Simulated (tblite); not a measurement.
# C₅H₁₀BNO: frequency calculation

System: C₅H₁₀BNO.
Method: GFN2-xTB harmonic vibrations, gas phase (tblite 0.8.0).

It belongs to a series of runs on one base structure; here: H on N replaced by CHO.

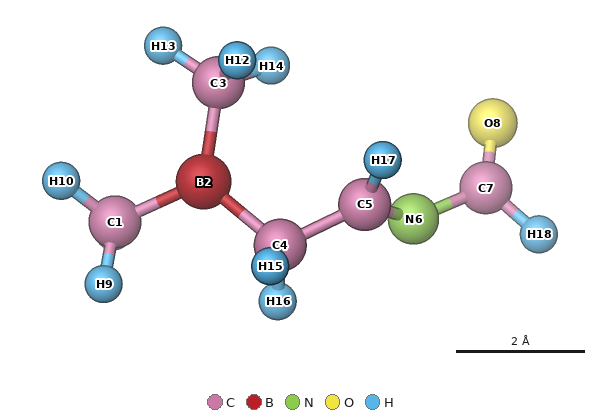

Fig. 1: The structure (ball-and-stick view, seen on its broad side; atoms are numbered from 1 in the order of the input). Bond lengths as drawn: B–C 1.57 to 1.60 Å, C–C 1.48 Å, C–H 1.09 to 1.11 Å, C–N 1.25 to 1.34 Å and C–O 1.21 Å.

The input
```
{"job": {"kind": "ir", "xc": "GFN2-xTB", "basis": "xTB"}, "charge": 0, "multiplicity": 1}
C     -2.284446    -1.208013    -0.751022
B     -1.163012    -0.199718    -0.310400
C     -1.217863     1.322767    -0.692308
C      0.070916    -0.777480     0.534816
C      1.247923     0.112038     0.507393
N      2.256023    -0.139871    -0.195867
C      3.377963     0.473535    -0.592572
O      3.459626     1.311809    -1.456391
H     -2.390558    -2.070671    -0.097146
H     -3.261251    -0.744888    -0.869396
H     -2.013141    -1.598896    -1.733345
H     -1.245044     1.946677     0.201275
H     -2.073327     1.597002    -1.304377
H     -0.316497     1.620482    -1.227914
H     -0.274340    -0.893841     1.565069
H      0.348338    -1.763670     0.162025
H      1.195200     1.017398     1.121115
H      4.274730     0.001656    -0.137373
```

The first line tells a small driver script what to run in tblite; the rest is the geometry in Å.

Launched with:
```bash
OMP_NUM_THREADS=1 python <driver script> task.json out
```

What the program printed
```
mode    cm-1     km/mol
  1      16.4      2.42
  2      44.9      2.84
  3      98.7      1.95
  4     113.9      2.42
  5     116.3      7.30
  6     126.5      3.16
  7     196.5      8.39
  8     266.7      3.91
  9     282.2      0.82
 10     314.7      0.44
 11     385.4      3.27
 12     448.3     30.93
 13     634.3     20.78
 14     679.0      9.38
 15     704.1      4.88
 16     732.0      4.25
 17     855.6     27.01
 18     875.9      2.61
 19     892.6      4.26
 20     894.5    187.50
 21     925.2      6.77
 22     996.6     50.83
 23    1111.6     22.60
 24    1129.5    269.23
 25    1156.2    187.36
 26    1160.4     41.89
 27    1224.0    111.31
 28    1345.2     55.51
 29    1362.6     35.46
 30    1380.6     61.07
 31    1387.8     14.66
 32    1432.8     13.17
 33    1473.7      2.39
 34    1481.6      2.15
 35    1485.8      2.70
 36    1491.1      0.73
 37    1729.4    310.01
 38    1810.4    556.66
 39    2718.6    149.57
 40    2884.6     65.55
 41    2962.6     18.48
 42    2991.0      9.49
 43    2998.5     23.17
 44    3005.4     17.86
 45    3016.3     13.33
 46    3034.1     30.44
 47    3038.0     13.11
 48    3045.2     45.68
```

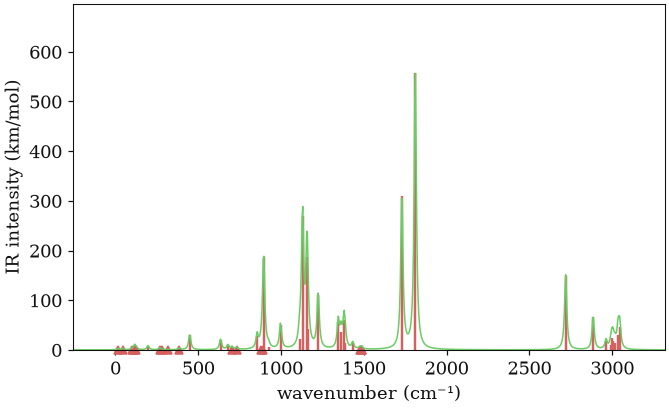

Fig. 2: Harmonic infrared spectrum, unscaled: sticks (degenerate modes added up, dark ones marked on the axis) with a Lorentzian envelope of 16 cm⁻¹ full width, scaled to the tallest stick. 48 modes from 16 to 3045 cm⁻¹, none imaginary. The strongest line is at 1810 cm⁻¹ (557 km/mol).

Summary

```csv
quantity,value
outcome,converged
total energy,−652.6094 eV
zero-point energy,89.2870 kcal/mol
hardware,"1 CPU thread, shared host"
wall time,0.56 s
peak memory,0.18 GiB
```

Hardware: one thread of Arm Neoverse V1. The machine was shared with other jobs.
